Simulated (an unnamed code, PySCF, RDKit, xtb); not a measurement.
# C2H10N2Si3: ranking a sample of isomers

Which of a sample of isomers of C2H10N2Si3 is the most stable in the gas at 298.15 K, and what are its properties? The sample is small against all isomers, and the most stable one of this formula need not be in it.

Plan: many cheap relaxations first (GFN2-xTB), then density-functional screening, relaxation at PBE0-D3(BJ)/def2-SVP, vibrations (at GFN2-xTB) and a final energy. The numbers are computed, not measured.

## (1) Possible bonding patterns

Isomers were taken from a list of plausible structures; this is a sample, not all of them. That gives 12 candidates.

```
label                            SMILES     spin
 c034        CN[Si@@H]([SiH3])[SiH2]C#N  singlet
 c152         C[SiH2]N([SiH3])[SiH2]C#N  singlet
 c292      C#C[Si@@H](N)N([SiH3])[SiH3]  singlet
 c423  N#C[C@@H]([SiH3])[Si@H](N)[SiH3]  singlet
 c611    N#C[SiH2][C@@H]([SiH3])N[SiH3]  singlet
 c628           N#C[SiH2]C[SiH2][SiH2]N  singlet
 c728       N#CC([SiH3])([SiH3])[SiH2]N  singlet
 c844        N#C[Si@@H](C[SiH3])[SiH2]N  singlet
 c848           N#C[SiH2]N[SiH2]C[SiH3]  singlet
 c914         N#CC[SiH2]N([SiH3])[SiH3]  singlet
 c926        N#C[Si@@H](C[SiH3])N[SiH3]  singlet
 c936      C[Si@@H]([SiH3])[Si@H](N)C#N  singlet
```

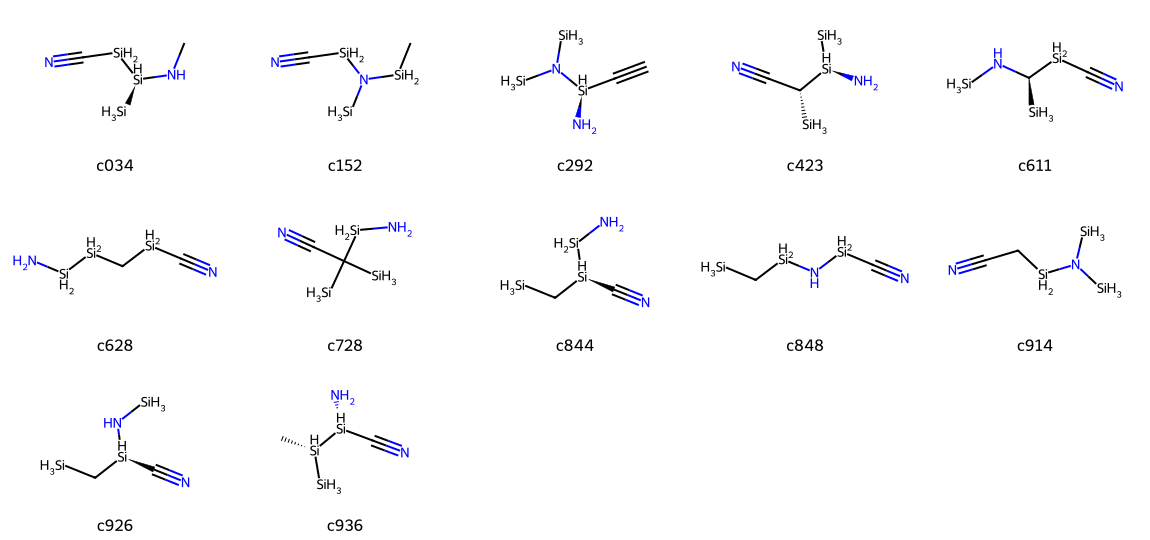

Structural formulas of the candidates.

Candidates are built by distance geometry, with a force field where one applies, in up to four conformers (letters a to d).

## (2) Cheap relaxation of all starts

All 47 starts are relaxed the same way. One of them, c936c (taken from a list of plausible isomers, embedded by distance geometry and MMFF94), in full:

The input, start.xyz:

```xyz
17
c936c
C      1.453027    -1.087231     0.574562
C      0.716253     2.778751    -2.406714
N      0.458607     2.545612     0.599855
N      0.261639     3.323375    -3.348519
Si     1.196776    -0.271098    -1.067016
Si    -0.925324    -0.707888    -1.817182
Si     1.277575     2.003184    -0.791176
H      0.714412    -0.782298     1.315867
H      1.366057    -2.199339     0.455431
H      2.455135    -0.900273     0.956494
H      2.203249    -0.781028    -2.006355
H     -1.079009    -0.155593    -3.178047
H     -1.149985    -2.155553    -1.815496
H     -1.932573    -0.057501    -0.948921
H      2.670272     2.382711    -0.548302
H     -0.547899     2.582161     0.395670
H      0.739752     3.520129     0.786417
```

On the command line:

```bash
xtb start.xyz --gfn 2 --opt
```

The log of the run, shortened:

```text
* xtb version 6.7.1
[...]
          :  # basis functions                  56          :
[...]
          :  # electrons                        40          :
[...]
          :  Hamiltonian                  GFN2-xTB          :
[...]
          :  net charge                          0          :
          :  unpaired electrons                  0          :
[...]
   *** convergence criteria satisfied after 15 iterations ***
[...]
   *** GEOMETRY OPTIMIZATION CONVERGED AFTER 26 ITERATIONS ***
[...]
   *** convergence criteria satisfied after 3 iterations ***
[...]
         ::                     SUMMARY                     ::
         :::::::::::::::::::::::::::::::::::::::::::::::::::::
         :: total energy             -20.345587785631 Eh    ::
         :: gradient norm              0.000926399146 Eh/a0 ::
         :: HOMO-LUMO gap              3.375777689584 eV    ::
         ::.................................................::
         :: SCC energy               -20.633716605566 Eh    ::
         :: -> isotropic ES            0.047183283822 Eh    ::
         :: -> anisotropic ES          0.003599580759 Eh    ::
         :: -> anisotropic XC          0.024182298498 Eh    ::
         :: -> dispersion             -0.013722016341 Eh    ::
         :: repulsion energy           0.288128819935 Eh    ::
         :: add. restraining           0.000000000000 Eh    ::
         :: total charge              -0.000000000000 e     ::
         :::::::::::::::::::::::::::::::::::::::::::::::::::::
[...]
        20        2.0000           -0.3606733              -9.8144 (HOMO)
        21                         -0.2366158              -6.4386 (LUMO)
[...]
          | TOTAL ENERGY              -20.345587785631 Eh   |
          | GRADIENT NORM               0.000926399146 Eh/α |
          | HOMO-LUMO GAP               3.375777689584 eV   |
           -------------------------------------------------
[...]
```

## (3) Distinct minima at GFN2-xTB

47 of the 47 relaxations converged. 47 distinct structures remain, the lowest 22 here:

```
label  start                  SMILES after     spin  energy (kcal/mol)
c914d  drawn     N#CC[SiH2]N([SiH3])[SiH3]  singlet                0.0
c914b  drawn     N#CC[SiH2]N([SiH3])[SiH3]  singlet                0.2
c914c  drawn     N#CC[SiH2]N([SiH3])[SiH3]  singlet                0.6
c914a  drawn     N#CC[SiH2]N([SiH3])[SiH3]  singlet                0.8
c152c  drawn     C[SiH2]N([SiH3])[SiH2]C#N  singlet               11.5
c152b  drawn     C[SiH2]N([SiH3])[SiH2]C#N  singlet               11.6
c152d  drawn     C[SiH2]N([SiH3])[SiH2]C#N  singlet               11.9
c152a  drawn     C[SiH2]N([SiH3])[SiH2]C#N  singlet               12.4
c292c  drawn  C#C[Si@@H](N)N([SiH3])[SiH3]  singlet               17.2
c292a  drawn  C#C[Si@@H](N)N([SiH3])[SiH3]  singlet               17.5
c292b  drawn  C#C[Si@@H](N)N([SiH3])[SiH3]  singlet               17.5
c292d  drawn  C#C[Si@@H](N)N([SiH3])[SiH3]  singlet               17.6
c848c  drawn       N#C[SiH2]N[SiH2]C[SiH3]  singlet               30.0
c926c  drawn    N#C[Si@@H](C[SiH3])N[SiH3]  singlet               30.3
c848d  drawn       N#C[SiH2]N[SiH2]C[SiH3]  singlet               30.3
c926b  drawn    N#C[Si@@H](C[SiH3])N[SiH3]  singlet               30.3
c926a  drawn    N#C[Si@@H](C[SiH3])N[SiH3]  singlet               30.4
c848b  drawn       N#C[SiH2]N[SiH2]C[SiH3]  singlet               30.7
c848a  drawn       N#C[SiH2]N[SiH2]C[SiH3]  singlet               30.7
c926d  drawn    N#C[Si@@H](C[SiH3])N[SiH3]  singlet               30.8
c728a  drawn   N#CC([SiH3])([SiH3])[SiH2]N  singlet               36.9
c728b  drawn   N#CC([SiH3])([SiH3])[SiH2]N  singlet               37.6
```

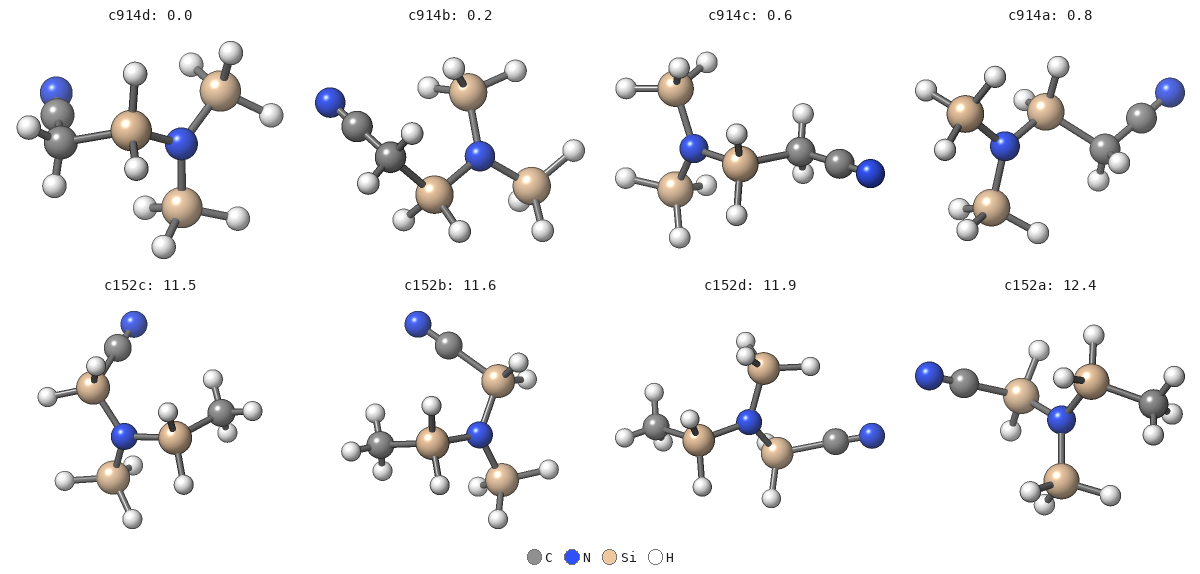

The 8 lowest minima that did not fall apart, with their GFN2-xTB energies in kcal/mol.

## (4) Screening with a density functional

A choice of the minima (the low ones first, few conformers of a pattern, up to a cap) and the lowest that fell apart get a single point at r2SCAN-D4/def2-SVP on the tight-binding geometry, and one at HF/STO-3G for comparison. The lowest singlets are also tried as triplets at the same geometry (label ending in t). Within 30 kcal/mol but not screened, among others: c914c, c914a, c152d, c152a, c292b, c292d. The first, c914d:

The input, input.yaml:

```yaml
crystal:
  periodic: [false, false, false]
  atoms:
    - {symbol: C, position_ang: [0.587672, -0.624454, -2.249290]}
    - {symbol: C, position_ang: [1.307280, 0.463038, -2.822998]}
    - {symbol: "N", position_ang: [0.005681, -1.479416, -1.757650]}
    - {symbol: N, position_ang: [0.119073, 2.175129, -0.676402]}
    - {symbol: Si, position_ang: [1.607426, 1.816301, -1.491338]}
    - {symbol: Si, position_ang: [-1.263399, 2.651571, -1.637494]}
    - {symbol: Si, position_ang: [-0.123061, 1.701716, 0.993437]}
    - {symbol: H, position_ang: [2.252862, 0.096914, -3.222302]}
    - {symbol: H, position_ang: [0.721596, 0.874207, -3.645892]}
    - {symbol: H, position_ang: [2.078708, 3.011706, -2.198133]}
    - {symbol: H, position_ang: [2.587497, 1.325459, -0.526190]}
    - {symbol: H, position_ang: [-1.974574, 1.470109, -2.131454]}
    - {symbol: H, position_ang: [-2.125191, 3.468044, -0.788778]}
    - {symbol: H, position_ang: [-0.741029, 3.433914, -2.761110]}
    - {symbol: H, position_ang: [-0.542401, 0.303738, 1.074397]}
    - {symbol: H, position_ang: [-1.145967, 2.593886, 1.537175]}
    - {symbol: H, position_ang: [1.156093, 1.919506, 1.669263]}
basis:
  gaussian:
    orbitals: def2-SVP
hamiltonian:
  xc: {name: r2SCAN}
  dispersion: d4
scf:
  lower_state_search: "off"
```

On the command line:

```bash
dft run input.yaml --threads 4 --pin off --max-ram 7830MiB --events-out events.jsonl --progress --plain --runs-dir runs
```

The log of the run, shortened:

```text
Warning: RAYON_NUM_THREADS=4 ignored (pool sized by the plan → 4); use --threads N
Functional definition: r2SCAN
  name "r2SCAN"
[...]
1828 factors; their error is unknown
[...]
mean field -28834.22058588 eV, -1059.6380619946 hartree, gradient 5.0e-6 eV, S^2 0.000000; 0 other end points of the search recorded, 0 dependent functions left out
reference -28834.22059826 eV, -1059.6380624493 hartree; 39, 39 occupied and 121, 121 virtual orbitals, 1828 factors
Total energy: -28834.36424999 eV, -1059.6433415530 hartree
Checks for a lower state left out: stability, starts, cluster_reference, orbital_swaps, neighbouring_geometries, increment
```

It took 2.2 s on 4 threads of Intel Xeon Platinum 8259CL at 2.50GHz (Skylake/Cascade Lake), shared host; peak memory 0.25 GiB.

Relative energies in kcal/mol, each column from its lowest structure that stays in one piece:

```
 label                        SMILES     spin  GFN2-xTB  HF/STO-3G  r2SCAN-D4/def2-SVP
 c152b     C[SiH2]N([SiH3])[SiH2]C#N  singlet      11.6        0.9                 0.0
 c152c     C[SiH2]N([SiH3])[SiH2]C#N  singlet      11.5        0.0                 0.0
 c914d     N#CC[SiH2]N([SiH3])[SiH3]  singlet       0.0       20.4                11.8
 c914b     N#CC[SiH2]N([SiH3])[SiH3]  singlet       0.2       21.9                13.2
 c292a  C#C[Si@@H](N)N([SiH3])[SiH3]  singlet      17.5       52.8                21.5
 c292c  C#C[Si@@H](N)N([SiH3])[SiH3]  singlet      17.2       52.9                22.0
c152bt     C[SiH2]N([SiH3])[SiH2]C#N  triplet         –          –               121.2
c914dt     N#CC[SiH2]N([SiH3])[SiH3]  triplet         –          –               141.2
```

Measured from c152b, GFN2-xTB misplaces c914b by 25 kcal/mol against r2SCAN-D4/def2-SVP, so minima dropped on its energies alone could hide the lowest isomer.

## (5) Third filter: density-functional geometries

3 candidates are relaxed at PBE0-D3(BJ)/def2-SVP (chosen among the lowest in one piece, one conformer a pattern). The first, c152b:

The input, input.yaml:

```yaml
crystal:
  periodic: [false, false, false]
  atoms:
    - symbol: C
      position_ang: [0.947323, -1.344113, -1.136094]
    - symbol: C
      position_ang: [-1.142062, -1.044810, 1.877079]
    - symbol: "N"
      position_ang: [0.185648, 1.100314, 0.411959]
    - symbol: N
      position_ang: [-1.359017, -2.169730, 1.891044]
    - symbol: Si
      position_ang: [1.529228, 0.027407, 0.031378]
    - symbol: Si
      position_ang: [-0.285755, 2.326087, -0.739789]
    - symbol: Si
      position_ang: [-0.764404, 0.787380, 1.828949]
    - symbol: H
      position_ang: [1.770734, -1.992770, -1.418381]
    - symbol: H
      position_ang: [0.519436, -0.933954, -2.047067]
    - symbol: H
      position_ang: [0.188530, -1.960951, -0.661659]
    - symbol: H
      position_ang: [2.565283, 0.859870, -0.586288]
    - symbol: H
      position_ang: [2.005674, -0.515040, 1.307013]
    - symbol: H
      position_ang: [-0.956422, 3.385904, 0.012821]
    - symbol: H
      position_ang: [-1.193245, 1.753859, -1.740010]
    - symbol: H
      position_ang: [0.931468, 2.826574, -1.373529]
    - symbol: H
      position_ang: [-2.051223, 1.473732, 1.750561]
    - symbol: H
      position_ang: [-0.000928, 1.090314, 3.042560]
basis:
  gaussian:
    orbitals: def2-SVP
scf:
  lower_state_search: "off"
hamiltonian:
  xc: {name: PBE0}
  dispersion: d3bj
relax:
  f_tol: 0.006
```

On the command line:

```bash
dft run input.yaml --threads 4 --pin off --max-ram 7830MiB --events-out events.jsonl --progress --plain --runs-dir runs
```

The log of the run, shortened:

```text
Warning: RAYON_NUM_THREADS=4 ignored (pool sized by the plan → 4); use --threads N
[...]
Functional definition: PBE0
  name "PBE0"
[...]
1712 factors; integrals over basis functions are off by at most 4.4e-4 eV
[...]
mean field -28823.69005964 eV, -1059.2510722930 hartree, gradient 1.2e-6 eV, S^2 0.000000; 0 other end points of the search recorded, 0 dependent functions left out
[...]
Atom 13 at    -1.719837     1.703591    -1.364085 Å, force     0.002863     0.000870     0.001730 eV/Å
Atom 14 at     0.591257     2.304307    -1.829308 Å, force    -0.001814    -0.001107     0.002129 eV/Å
Atom 15 at    -1.847130     1.711018     2.019750 Å, force    -0.000017     0.000009     0.000068 eV/Å
Atom 16 at     0.148579     0.790886     3.127223 Å, force     0.000092     0.000447     0.000147 eV/Å
Dipole moment:     0.313617     0.505614    -0.169515 e Å
Checks for a lower state left out: stability, starts, cluster_reference, orbital_swaps, neighbouring_geometries, increment
```

Run time: 83 s. Hardware: 4 threads of Intel Xeon Platinum 8259CL at 2.50GHz (Skylake/Cascade Lake), shared host; peak memory 0.47 GiB.

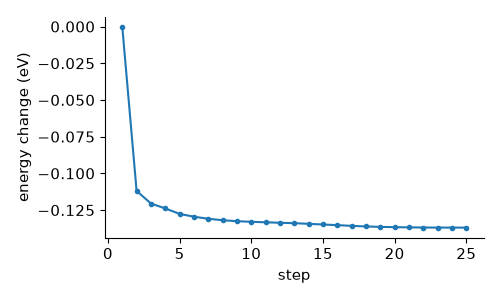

Energy along the run, all evaluated steps.

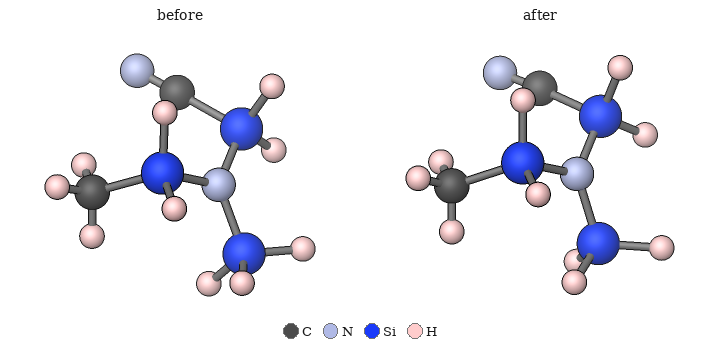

Before and after, at one scale.

After the run. Bond lengths: C2–N4 1.160 Å, C1–Si5 1.868 Å, N3–Si5 1.773 Å, N3–Si6 1.759 Å, C2–Si7 1.871 Å, N3–Si7 1.731 Å, C1–H8 1.101 Å, C1–H9 1.101 Å, C1–H10 1.101 Å, Si5–H11 1.494 Å, Si5–H12 1.496 Å, Si6–H13 1.493 Å, Si6–H14 1.495 Å, Si6–H15 1.493 Å, Si7–H16 1.488 Å, Si7–H17 1.487 Å. Some angles: N4–C2–Si7 176.3°, C1–Si5–N3 111.3°, Si5–N3–Si6 120.0°, Si5–N3–Si7 118.7°, Si6–N3–Si7 120.7°, C2–Si7–N3 108.7°, C1–Si5–H11 111.0°, C1–Si5–H12 110.7°, N3–Si5–H11 108.7°, N3–Si5–H12 105.6°.

## (6) The relaxed candidates

```
label     spin  r2SCAN-D4/def2-SVP (kcal/mol)  PBE0-D3(BJ)/def2-SVP, relaxed (kcal/mol)     time
c152b  singlet                            0.0                                       0.0     83 s
c914d  singlet                           11.8                                       9.8  1.9 min
c292a  singlet                           21.5                                      19.8  2.6 min
```

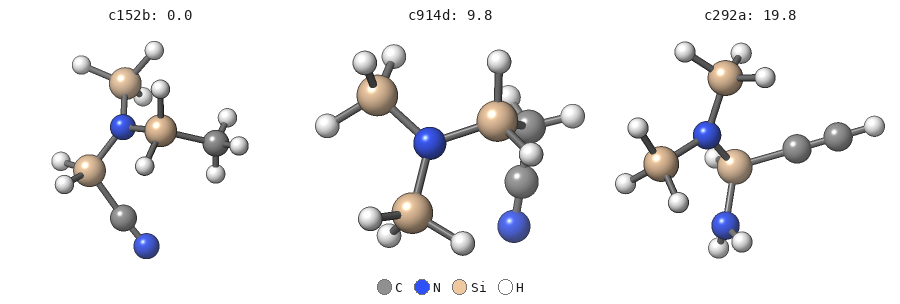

The relaxed structures, with energies at PBE0-D3(BJ)/def2-SVP in kcal/mol.

(Continued in part 2 of 3.)
